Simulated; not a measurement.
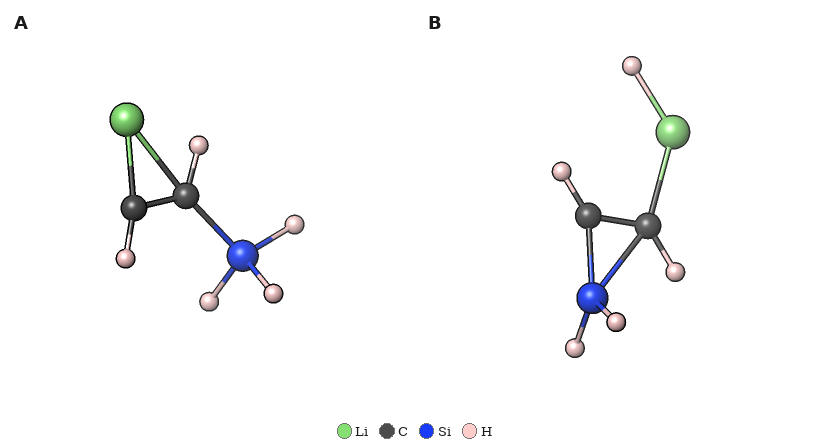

2 stationary structures of one formula. Geometries: PBE0-D4/def2-TZVP. Electronic energies: RHF-CCSD(T) (frozen core)/def2-TZVPP, without zero-point energy. No frequency run is at hand to confirm each as a minimum. Each is one conformer, not always the lowest.

### Rank them by energy, lowest first.

A is lowest; B lies 2.738 eV above it.

Give E(B) − E(A) in eV at these levels too: ωB97M-V/def2-TZVPP; PBE0-D4/def2-TZVPP; PBE0-D4/def2-TZVP; B3LYP-D4/def2-TZVPP; r2SCAN-D4/def2-TZVPP; RHF-CCSD(T) (frozen core)/def2-TZVPP; PBE-D4/def2-TZVPP.

```json
{"level": "ωB97M-V/def2-TZVPP", "E(B) − E(A) (eV)": "+2.672"}
{"level": "PBE0-D4/def2-TZVPP", "E(B) − E(A) (eV)": "+2.677"}
{"level": "PBE0-D4/def2-TZVP", "E(B) − E(A) (eV)": "+2.676"}
{"level": "B3LYP-D4/def2-TZVPP", "E(B) − E(A) (eV)": "+2.698"}
{"level": "r2SCAN-D4/def2-TZVPP", "E(B) − E(A) (eV)": "+2.644"}
{"level": "RHF-CCSD(T) (frozen core)/def2-TZVPP", "E(B) − E(A) (eV)": "+2.738"}
{"level": "PBE-D4/def2-TZVPP", "E(B) − E(A) (eV)": "+2.498"}
```

Time and hardware: 14 timed runs behind this (inputs of 9 atoms) took 2.1 to 44 s of wall time each (median 5.1 s), on 2 threads of Arm Neoverse V1. The hosts were shared with other jobs. The program was a development build.
